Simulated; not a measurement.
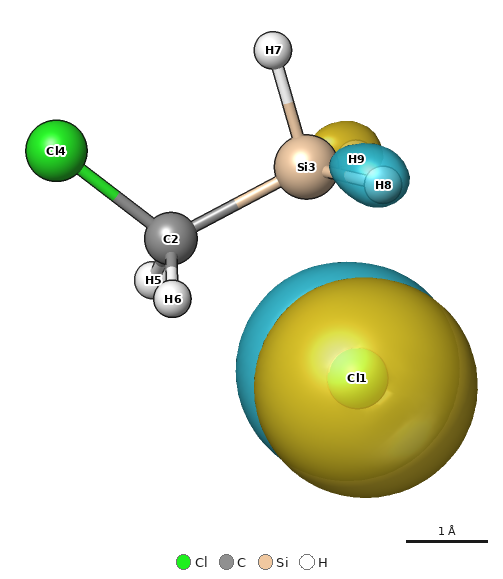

The picture shows: Cl···CH$_{5}$ClSi (charge −1). The HOMO−1 at ±0.08 Å⁻³ᐟ² (yellow and cyan are the two phases), seen across its widest extent.

The product side of a reaction path; geometry: PBE0-D4/def2-TZVPD; a saddle point, not a minimum.

These are results of an electronic-structure code, RKS PBE0-D4/def2-TZVPPD, not measurements.

Input

```
crystal:
  periodic: [false, false, false]
  atoms:
    - {symbol: Cl, position_ang: [-1.105957, -2.250696, -0.009640]}
    - {symbol: C, position_ang: [-0.065324, 0.317015, 0.956640]}
    - {symbol: Si, position_ang: [0.193529, -0.028022, -0.896628]}
    - {symbol: Cl, position_ang: [0.589875, 1.911624, 1.535001]}
    - {symbol: H, position_ang: [-1.125048, 0.309873, 1.198551]}
    - {symbol: H, position_ang: [0.414789, -0.452606, 1.555525]}
    - {symbol: H, position_ang: [0.916807, 1.239364, -1.331308]}
    - {symbol: H, position_ang: [1.195307, -1.066408, -1.248377]}
    - {symbol: H, position_ang: [-1.013976, 0.019855, -1.759764]}
basis:
  gaussian: {orbitals: "def2-TZVPPD.json"}
total_charge: -1
hamiltonian: {xc: pbe0, dispersion: d4}
output: {orbitals: {seedname: orbitals}}
```

Launched as:

```sh
dft run in.yaml --threads 8 --pin off --events-out ev --progress --plain --max-ram 19148MiB
```

Question: What is the character of this orbital?

Answer: By Hirshfeld shares it lies mainly on Cl1 (about 95 %); largely a lone pair of Cl1. Its energy is −2.57 eV.

Timing: the PBE0-D4/def2-TZVPPD run behind this (9 atoms in its input) took 0.95 s (wall time) on 8 threads of AMD EPYC 9R45. The host was shared with other jobs. The program was a development build.
